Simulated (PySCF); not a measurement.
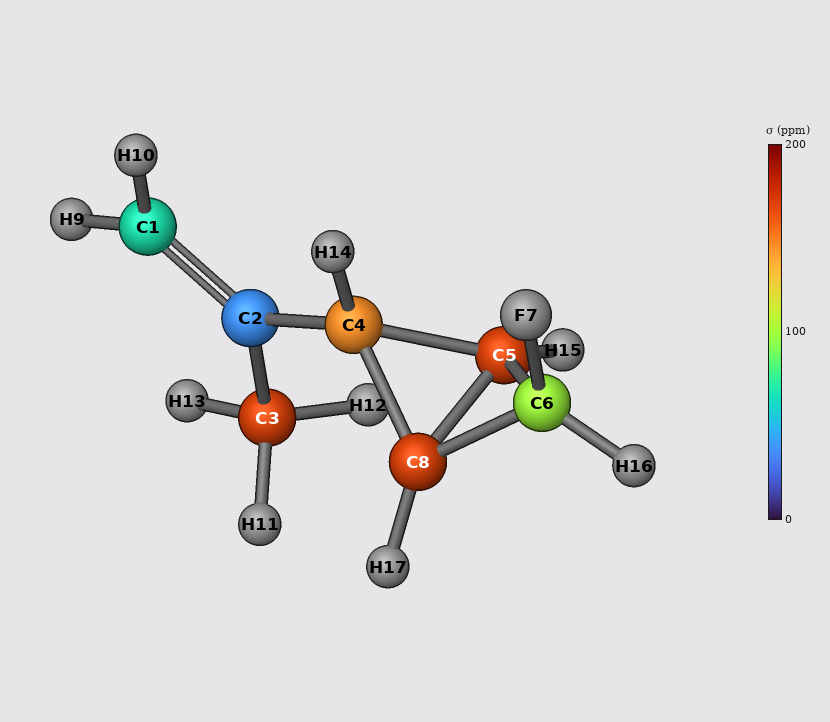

Atoms are coloured by their isotropic NMR shieldings (C only, the others grey). Geometry: an end point of a reaction path computed with GFN2-xTB. Method: GIAO PBE0/pcSseg-1 NMR shielding, non-relativistic, gas phase (PySCF 2.14.0).

List the isotropic NMR shieldings of the C atoms.

| atom | σ (ppm) |
| --- | --- |
| C1 | 68.2 |
| C2 | 38.7 |
| C3 | 166.9 |
| C4 | 144.9 |
| C5 | 166.5 |
| C6 | 99.4 |
| C8 | 166.8 |

The PBE0/pcSseg-1 NMR shielding run behind this (17 atoms in its input) took 26 s (wall time) on one thread of Intel Xeon Platinum 8488C, with a peak memory of 1 GiB. The host was shared, so the time is rough.
